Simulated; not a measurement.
**The bismuthene monolayer between two gates**

Wanted: Fermi level and gate voltage of the bismuthene monolayer as it is charged.

Method: plane-wave DFT, PBE-D3(BJ), built-in PAW, in the first sound run; inputs show where later runs differ.

## Step 1: Set-up

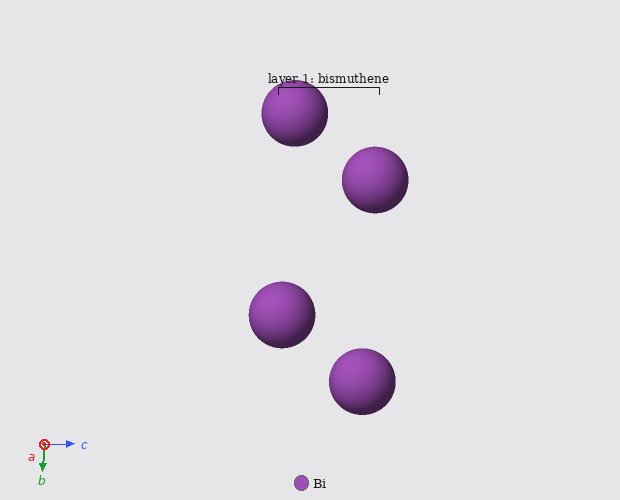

Start, viewed from the side, with the c axis across the page; bismuth purple. 1×2×1 cells are drawn.

The cell holds 2 atoms: 2 Bi. Cell: a = 4.340 Å, b = 4.340 Å, c = 19.740 Å, α = 90.0°, β = 90.0°, γ = 120.0°. Vacuum lies along c.

Structure file:

```cif
data_structure
_symmetry_space_group_name_H-M 'P 1'
_symmetry_Int_Tables_number 1
_cell_length_a 4.3400
_cell_length_b 4.3400
_cell_length_c 19.7400
_cell_angle_alpha 90.000
_cell_angle_beta 90.000
_cell_angle_gamma 120.000
_cell_volume 322.00
loop_
_atom_site_label
_atom_site_type_symbol
_atom_site_fract_x
_atom_site_fract_y
_atom_site_fract_z
_atom_site_occupancy
Bi1 Bi 0.66667 0.33333 0.45593 1
Bi2 Bi 0.33333 0.66667 0.54407 1
```

## Step 2: Relaxing the slab

The starting cell is a guess, so the in-plane lattice and the atoms are relaxed first, with the slab cut off from its images along the normal. The program lengthens the vector along the normal by itself, so c and the volume that it reports differ from the typed ones.

Input file input.yaml:

```yaml
crystal:
  lattice:
    - [4.34, 0.0, 0.0]
    - [-2.17, 3.7585502524, 0.0]
    - [0.0, 0.0, 19.74]
  atoms:
    - { symbol: Bi, position: [0.6666666667, 0.3333333333, 0.4559270517] }
    - { symbol: Bi, position: [0.3333333333, 0.6666666667, 0.5440729483] }
  periodic: [true, true, false]
kpoints:
  mp_grid: { grid: [12, 12, 1] }
hamiltonian:
  xc: pbe
  dispersion: d3bj
scf:
  occupations: { method: fermi_dirac, width: 0.05 }
  convergence: { dr2_threshold: 1.0e-09 }
relax:
  f_tol: 0.004
  max_steps: 90
  cell: {}
output:
  write_potential: true
  write_density: true
  volumetric_format: npy
```

The run is started by

```
dft run input.yaml --threads 4 --pin off --max-ram 6144MiB --backend cpu --events-out ev --progress --plain --runs-dir out
```

Numbers of over 12 decimals in the logs are rounded to 6 here.

The log of the run:

```text
Warning: crystal.periodic: the lattice vector that does not repeat stood 0.000° off the slab's normal, 19.740 Å along it as the deck builds it. The run solves the slab on a vector along the normal, 27.280 Å long, with every atom where it was (on the deck's vector they left 18.00 Å outside them, and the widest stretch free of ions among them is 1.74 Å). A fractional position that the run reports is one of the run's ce [...]
Warning: relax.cell: scf.convergence.dr2_threshold = 1e-9 eV is looser than the 1.45108817129e-10 eV advised for a relaxation that steers and ends on the stress (1e-10 eV for each atom of the cell: 2, times the square of relax.cell.stress_2d_tol = 0.05 N/m over 11.7 Å (the atoms' height at the walk's start and 5 Å past either face), 4.259e-2 GPa, over a crystal's default 0.05). What an SCF threshold leaves in a stress goes as its square root, and in the free energy as the threshold itself, and one threshold admits the most on a small cell: [figures from the program's tests cut] Set scf.convergence.dr2_threshold to 1.45108817129e-10 eV or tighter. [rest of the remark cut]
crystal.periodic: the lattice vector that does not repeat stood 0.000° off the slab's normal, 19.740 Å along it as the deck builds it. The run solves the slab on a vector along the normal, 27.280 Å long, with every atom where it was (on the deck's vector they left 18.00 Å outside them, and the widest stretch free of ions among them is 1.74 Å). A fractional position that the run reports is one of the run's cell, which [...]
Engine: dft, aarch64-unknown-linux-gnu
Pseudopotentials: kind: paw
Pseudopotential: Bi, paw, valence charge 15, recommended cutoff 420 eV (normal), Bi.paw
Functional definition: PBE
  parameter kappa = 0.804
  parameter beta = 0.066725
  exchange = pbe_x(kappa = kappa, mu = beta*pi^2/3)
  correlation = pbe_c(beta = beta)
Crystal: 2 atoms, lattice volume = 444.994 Å³
Basis set: ecut = 420 eV, 8773 PW (Γ), exchange–correlation on 60×60×384 points (8 copies of the dense FFT grid, shifted against one another)
Bands: 19, of which v1, the nominal top of the filled ones, is band 15 counted from 1 (14 counted from 0)
Symmetry: 12 space group operations
Space group: P-3m1 (ITA 164), of the structure as read, at distance tolerance 7.6e-5 Å
k-points: 19 of 144
Non-local potential: Bi, projectors of the file, l = 0: 2, l = 1: 2, l = 2: 2, l = 3: 2
PAW form: soft (Blöchl's): semilocal exchange-correlation on the pseudo side does not see the compensation charge
PAW one-centre angular grid: Bi, 590 points (default); XC on 64 Gauss nodes
Initial density: superposition of atomic densities (neutral atoms: chi_scale 0, normalization atom), corrected by the library's trained network
Initial wavefunctions: pseudopotential atomic-orbital guess
Functional: x = pbe(κ = 0.804, μ = 0.219515), c = pbe(β = 0.066725)
SCF iter   1: F=—  HF=-24793.320092 eV  |F-HF|=—  |Δ(HF+E_count)|=         —  Δρ=4.59e-4  dr2=1.35e-3  ethr=1.77e-3  ⟨swp⟩=12.7  Hψ=2896  notcnv=0
preconditioner: auto → Resta (q_TF=auto, 1.741 Å⁻¹)  ε∞=1.5  [insulator: Δε(μ)=0.590 eV  Ē_g=7.154 eV  σ=0.050 eV  W_gap=0.99  n_scr=44 (ndim 8)  ℏωp=5.2 eV  f_vac=0.773  D(μ)=0.00/eV (n_scr^D=0)  ε∞_Penn≈1.5  vacuum switching on, ρ_ref=3.7e-3 e/Å³]
SCF iter   2: F=—  HF=-24793.322016 eV  |F-HF|=—  |Δ(HF+E_count)|=   1.92e-3  Δρ=2.49e-4  dr2=4.56e-4  ethr=4.49e-6  ⟨swp⟩=4.4  Hψ=1184  notcnv=0
SCF iter   3: F=—  HF=-24793.323749 eV  |F-HF|=—  |Δ(HF+E_count)|=   1.73e-3  Δρ=8.98e-5  dr2=1.12e-4  ethr=1.52e-6  ⟨swp⟩=4.5  Hψ=868  notcnv=0
SCF iter   4: F=—  HF=-24793.323720 eV  |F-HF|=—  |Δ(HF+E_count)|=   2.94e-5  Δρ=2.35e-5  dr2=5.81e-6  ethr=3.74e-7  ⟨swp⟩=3.3  Hψ=820  notcnv=0
SCF iter   5: F=—  HF=-24793.323735 eV  |F-HF|=—  |Δ(HF+E_count)|=   1.54e-5  Δρ=6.94e-6  dr2=3.34e-7  ethr=1.94e-8  ⟨swp⟩=2.8  Hψ=624  notcnv=0
SCF iter   6: F=—  HF=-24793.323861 eV  |F-HF|=—  |Δ(HF+E_count)|=   1.26e-4  Δρ=2.12e-6  dr2=3.72e-8  ethr=1.11e-9  ⟨swp⟩=2.9  Hψ=674  notcnv=0
SCF iter   7: F=—  HF=-24793.323861 eV  |F-HF|=—  |Δ(HF+E_count)|=   7.85e-8  Δρ=5.78e-7  dr2=2.16e-9  ethr=1.24e-10  ⟨swp⟩=3.4  Hψ=741  notcnv=0
SCF iter   8: F=-24793.323861 eV  HF=-24793.323861 eV  |F-HF|=1.75e-10  |Δ(HF+E_count)|=  3.78e-10  Δρ=9.90e-8  dr2=4.03e-11  ethr=3.33e-12  ⟨swp⟩=11.7  Hψ=2798  notcnv=0
SCF 1 converged in 8 iterations: F = -24793.323861 eV  dr2 = 4.03e-11
  greatest PAW one-centre occupation: 0.987 electrons in one spin orbital (limit 2), on the Bi atom at site 1 (counted from 0), in its partial waves of l = 2
relax step   1: F+E_penalty+E_count = -24793.32386134 eV  Δ(F+E_penalty+E_count) = +0.000e0 eV  max|allowed force component| = 1.267e-1 eV/Å  Δτ_max = 0.0000 Å  P = -0.560 N/m  Ω = 444.994 Å³  fix = [c, alpha, beta]  reactions: c -0.000 N/m  (8 SCF iters, accepted)
Crystal: 2 atoms, lattice volume = 439.443 Å³
Basis set: ecut = 420 eV, 8533 PW (Γ), exchange–correlation on 60×60×384 points (8 copies of the dense FFT grid, shifted against one another)
Initial density: handed on by an earlier stage of this run
Initial wavefunctions: those handed on with the density
iter 1 solved again at ethr=1.96e-6 eV; its pass at ethr=3.10e-3 eV (dr2=5.89e-4 eV) is discarded
SCF iter   1: F=—  HF=-24793.327930 eV  |F-HF|=—  |Δ(HF+E_count)|=         —  Δρ=2.92e-4  dr2=5.01e-4  ethr=1.96e-6  ⟨swp⟩=4.4  Hψ=3315  notcnv=0
preconditioner: auto → Resta (q_TF=auto, 1.744 Å⁻¹)  ε∞=1.5  [insulator: Δε(μ)=0.590 eV  Ē_g=7.218 eV  σ=0.050 eV  W_gap=0.99  n_scr=44 (ndim 8)  ℏωp=5.2 eV  f_vac=0.773  D(μ)=0.00/eV (n_scr^D=0)  ε∞_Penn≈1.5  vacuum switching on, ρ_ref=3.8e-3 e/Å³]
SCF iter   2: F=—  HF=-24793.327798 eV  |F-HF|=—  |Δ(HF+E_count)|=   1.33e-4  Δρ=1.53e-4  dr2=7.23e-5  ethr=1.67e-6  ⟨swp⟩=3.0  Hψ=684  notcnv=0
SCF iter   3: F=—  HF=-24793.327813 eV  |F-HF|=—  |Δ(HF+E_count)|=   1.57e-5  Δρ=3.75e-5  dr2=6.93e-6  ethr=2.41e-7  ⟨swp⟩=2.5  Hψ=548  notcnv=0
SCF iter   4: F=—  HF=-24793.327839 eV  |F-HF|=—  |Δ(HF+E_count)|=   2.62e-5  Δρ=7.05e-6  dr2=2.27e-7  ethr=2.31e-8  ⟨swp⟩=3.6  Hψ=756  notcnv=0
SCF iter   5: F=—  HF=-24793.327959 eV  |F-HF|=—  |Δ(HF+E_count)|=   1.20e-4  Δρ=2.01e-6  dr2=1.88e-8  ethr=7.57e-10  ⟨swp⟩=2.9  Hψ=700  notcnv=0
SCF iter   6: F=-24793.327959 eV  HF=-24793.327959 eV  |F-HF|=8.95e-10  |Δ(HF+E_count)|=   1.91e-8  Δρ=3.61e-7  dr2=3.74e-10  ethr=3.33e-12  ⟨swp⟩=11.2  Hψ=3441  notcnv=0
SCF 2 converged in 6 iterations: F = -24793.327959 eV  dr2 = 3.74e-10
relax step   2: F+E_penalty+E_count = -24793.32795931 eV  Δ(F+E_penalty+E_count) = -4.098e-3 eV  max|allowed force component| = 1.631e-1 eV/Å  Δτ_max = 0.0136 Å  P = -0.122 N/m  Ω = 439.443 Å³  energy of the carried Pulay correction = +1.601e-4 eV  fix = [c, alpha, beta]  reactions: c -0.000 N/m  (6 SCF iters, accepted)
Crystal: 2 atoms, lattice volume = 434.483 Å³
Basis set: ecut = 420 eV, 8461 PW (Γ), exchange–correlation on 60×60×384 points (8 copies of the dense FFT grid, shifted against one another)
iter 1 solved again at ethr=1.54e-6 eV; its pass at ethr=3.10e-3 eV (dr2=4.61e-4 eV) is discarded
SCF iter   1: F=—  HF=-24793.331819 eV  |F-HF|=—  |Δ(HF+E_count)|=         —  Δρ=2.70e-4  dr2=5.83e-4  ethr=1.54e-6  ⟨swp⟩=4.7  Hψ=3306  notcnv=0
preconditioner: auto → Resta (q_TF=auto, 1.747 Å⁻¹)  ε∞=1.5  [insulator: Δε(μ)=0.590 eV  Ē_g=7.217 eV  σ=0.050 eV  W_gap=0.99  n_scr=32 (ndim 8)  ℏωp=5.3 eV  f_vac=0.771  D(μ)=0.00/eV (n_scr^D=0)  ε∞_Penn≈1.5  vacuum switching on, ρ_ref=3.8e-3 e/Å³]
SCF iter   2: F=—  HF=-24793.331641 eV  |F-HF|=—  |Δ(HF+E_count)|=   1.78e-4  Δρ=1.40e-4  dr2=4.75e-5  ethr=1.54e-6  ⟨swp⟩=2.1  Hψ=644  notcnv=0
SCF iter   3: F=—  HF=-24793.331649 eV  |F-HF|=—  |Δ(HF+E_count)|=   7.85e-6  Δρ=5.49e-5  dr2=8.34e-6  ethr=1.58e-7  ⟨swp⟩=2.4  Hψ=560  notcnv=0
SCF iter   4: F=—  HF=-24793.331653 eV  |F-HF|=—  |Δ(HF+E_count)|=   4.15e-6  Δρ=4.79e-6  dr2=1.27e-7  ethr=2.78e-8  ⟨swp⟩=2.8  Hψ=576  notcnv=0
SCF iter   5: F=—  HF=-24793.331784 eV  |F-HF|=—  |Δ(HF+E_count)|=   1.31e-4  Δρ=1.17e-6  dr2=7.66e-9  ethr=4.23e-10  ⟨swp⟩=2.9  Hψ=715  notcnv=0
SCF iter   6: F=-24793.331784 eV  HF=-24793.331784 eV  |F-HF|=4.26e-10  |Δ(HF+E_count)|=   5.93e-9  Δρ=2.77e-7  dr2=2.44e-10  ethr=3.33e-12  ⟨swp⟩=12.7  Hψ=3181  notcnv=0
SCF 3 converged in 6 iterations: F = -24793.331784 eV  dr2 = 2.44e-10
relax step   3: F+E_penalty+E_count = -24793.33178372 eV  Δ(F+E_penalty+E_count) = -3.824e-3 eV  max|allowed force component| = 2.893e-2 eV/Å  Δτ_max = 0.0136 Å  P = -0.063 N/m  Ω = 434.483 Å³  energy of the carried Pulay correction = +3.048e-4 eV  fix = [c, alpha, beta]  reactions: c -0.000 N/m  (6 SCF iters, accepted)
[...]
relax step   4: F+E_penalty+E_count = -24793.33215518 eV  Δ(F+E_penalty+E_count) = -3.715e-4 eV  max|allowed force component| = 2.186e-4 eV/Å  Δτ_max = 0.0044 Å  P = +0.002 N/m  Ω = 432.021 Å³  energy of the carried Pulay correction = +3.773e-4 eV  fix = [c, alpha, beta]  reactions: c +0.000 N/m  (6 SCF iters, accepted)
Initial wavefunctions: pseudopotential atomic-orbital guess (no wavefunctions were taken with the density)
iter 1 solved again at ethr=1.08e-7 eV; its pass at ethr=3.10e-3 eV (dr2=3.25e-5 eV) is discarded
SCF iter   1: F=—  HF=-24793.331859 eV  |F-HF|=—  |Δ(HF+E_count)|=         —  Δρ=1.62e-5  dr2=2.17e-7  ethr=1.08e-7  ⟨swp⟩=6.8  Hψ=4618  notcnv=0
preconditioner: auto → Resta (q_TF=auto, 1.749 Å⁻¹)  ε∞=1.6  [insulator: Δε(μ)=0.585 eV  Ē_g=6.775 eV  σ=0.050 eV  W_gap=0.99  n_scr=32 (ndim 8)  ℏωp=5.1 eV  f_vac=0.771  D(μ)=0.00/eV (n_scr^D=0)  ε∞_Penn≈1.6  vacuum switching on, ρ_ref=3.3e-3 e/Å³]
SCF iter   2: F=—  HF=-24793.331764 eV  |F-HF|=—  |Δ(HF+E_count)|=   9.51e-5  Δρ=7.68e-6  dr2=4.13e-8  ethr=7.22e-10  ⟨swp⟩=3.2  Hψ=876  notcnv=0
SCF iter   3: F=—  HF=-24793.331764 eV  |F-HF|=—  |Δ(HF+E_count)|=   4.71e-8  Δρ=1.27e-6  dr2=1.19e-9  ethr=1.38e-10  ⟨swp⟩=2.5  Hψ=561  notcnv=0
SCF iter   4: F=-24793.331764 eV  HF=-24793.331764 eV  |F-HF|=2.55e-11  |Δ(HF+E_count)|=   1.64e-9  Δρ=1.33e-7  dr2=3.52e-11  ethr=3.33e-12  ⟨swp⟩=18.0  Hψ=3397  notcnv=0
SCF 5 converged in 4 iterations: F = -24793.331764 eV  dr2 = 3.52e-11
relax step   5: F+E_penalty+E_count = -24793.33176428 eV  Δ(F+E_penalty+E_count) = +3.909e-4 eV  max|allowed force component| = 1.503e-4 eV/Å  Δτ_max = 0.0000 Å  P = +0.003 N/m  Ω = 432.021 Å³  fix = [c, alpha, beta]  reactions: c +0.000 N/m  stress off target by 2.69e-3 N/m on what of the cell is left free  SCF on the basis re-selected at this cell (its energy is not comparable with the rows above)  (4 SCF iters)
basis re-selected at this cell: Δ(F+E_penalty+E_count) = +3.909e-4 eV, ΔP = +0.001 N/m vs the last step (what re-selecting the basis moved, of the pressure what is left beyond the Pulay correction that the steps carried, after the strain that the cell walked since its last selection, with what the two solves' SCF thresholds leave and, on support functions, any second-order correction that the steps lacked; it is no m [...]
SCF converged after 4 iterations
Free energy (F): -24793.331764 eV
Harris-Foulkes:  -24793.331764 eV  (|F-HF|=2.55e-11)
Internal energy: -24793.331720 eV  (E = F + TS)
E sigma→0 (E₀):  -24793.331742 eV
Entropy (-TS):   -0.000045 eV (-0.022 meV/atom)
Fermi energy:    -3.706463 eV
--- Per-component energies (eV) ---
  E_band       = -624.080893
  E_kinetic    = 604.531087
  E_local      = -32264.102153  (includes V_loc(G=0)·N_el)
  E_nonlocal   = 1118.378645
  E_hartree    = 15388.117193
  E_xc         = -301.298816
  E_vxc        = -286.775415  (∫ρ·V_xc dr)
  E_paw        = -21326.611978  (= ΣΔE_a)
  E_vpaw       = -572.346825  (= ΣTr[D̂ρ^β])
  E_aug_tail   = -0.000871  (compensation charges beyond the density's cutoff)
  E_ewald      = 11988.106217
  E_disp       = -0.451045  (pairwise vdW)
  E_smearing   = -0.000045  (= −TS)
  E_closure    = 0.000000  (closes the sum)
  Σ components = -24793.331764   (vs F -24793.331764, Δ=0.00e0)
--- Forces (eV/Å), atoms counted from 1 ---
  atom   1  Bi    -0.00000000    -0.00000000     0.00015026
  atom   2  Bi     0.00000000     0.00000000    -0.00015026
  max |Σ_I F_I| component: 0.00e0 eV/Å
--- 2D stress c σ (N/m, compression-positive) ---
        0.002688      -0.000000       0.000000
       -0.000000       0.002688       0.000000
        0.000000       0.000000       0.000000
  P = ½ c Tr σ = 0.0027 N/m
--- Band table (eV; the first three rows and the last of 19) ---
  k-point 0: bands = [... 11 lower, -12.5971, -5.0410, -4.0175, -4.0175, -3.4322, -1.4752, -1.4752, -0.3823]
  k-point 1: bands = [... 11 lower, -12.6150, -5.0165, -4.8456, -4.1777, -2.7487, -1.7786, -1.3435, -0.2855]
  k-point 2: bands = [... 11 lower, -12.6844, -5.8184, -4.9791, -4.5373, -2.8145, -1.5742, -1.0944, -0.0555]
  k-point 18: bands = [... 11 lower, -14.2920, -7.3744, -6.1801, -6.1801, -2.8533, -1.0957, -1.0957, 1.9362]
  the weakly bound empty levels are not read free of the cell's end (no_gap_told)
--- Relaxed structure (4 steps of the walk, 4 accepted, 1 SCFs on fresh bases) ---
  F+E_penalty+E_count = -24793.33176428 eV   max|allowed force component| = 1.503e-4 eV/Å   (the final SCF, on the basis selected at the relaxed cell)
  cell:  # Å, volume = 432.0207 Å³
    - [4.276267, 0, 0]
    - [-2.138133, 3.703356, 0]
    - [0, 0, 27.279999997768]
  atoms:
    - { symbol: Bi, position: [0.666667, 0.333333, 0.329750] }
    - { symbol: Bi, position: [0.333333, 0.666667, 0.393857] }
```

Run time: 18 s. Hardware: 4 threads of Arm Neoverse V1, shared host; peak memory 0.75 GiB; 65 s of CPU time.

Relaxation path:

```
step  energy less that of the first step (eV)  largest force component (eV/Å)  volume (Å³)
   1                                   0.0000                          0.1267       444.99
   2                                  -0.0041                          0.1631       439.44
   3                                  -0.0079                          0.0289       434.48
   4                                  -0.0083                          0.0002       432.02
  5*                                  -0.0079                          0.0001       432.02
```

Relaxation steps marked * repeat the geometry before them on a plane-wave basis chosen anew for their cell, so energy and pressure can jump there.

The run keeps the 12 symmetry operations that it works with, so distortions that break them were not tested.

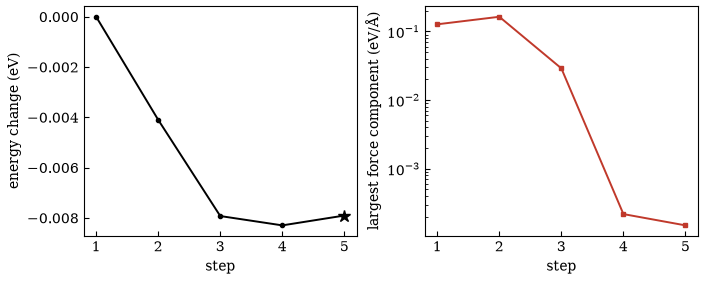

Energy and largest force along the relaxation. Stars mark steps on a basis chosen anew.

```
cell as run  before  after  change
      a (Å)   4.340  4.276  -1.5 %
      b (Å)   4.340  4.276  -1.5 %
```

The relaxed structure:

```cif
data_structure
_symmetry_space_group_name_H-M 'P 1'
_symmetry_Int_Tables_number 1
_cell_length_a 4.2763
_cell_length_b 4.2763
_cell_length_c 27.2800
_cell_angle_alpha 90.000
_cell_angle_beta 90.000
_cell_angle_gamma 120.000
_cell_volume 432.02
loop_
_atom_site_label
_atom_site_type_symbol
_atom_site_fract_x
_atom_site_fract_y
_atom_site_fract_z
_atom_site_occupancy
Bi1 Bi 0.66667 0.33333 0.32975 1
Bi2 Bi 0.33333 0.66667 0.39386 1
```

The lattice constant a goes from 4.340 to 4.276 Å.

(Continued in part 2 of 3.)

[Logs are printed without paths, hosts, clocks, repeated set-up lines and the standing remarks that a program may print on its own settings, such as how far it seeks lower states.]

[Hosts, paths, dates, database ids (printed as entryN), source tags and the programs' standing remarks are cut or masked in the printed files.]

[Maps of the electrostatic potential energy from the program leave out the sawtooth potential of an applied field or a dipole correction, so their vacuum need not be flat; planar profiles and work functions include it.]
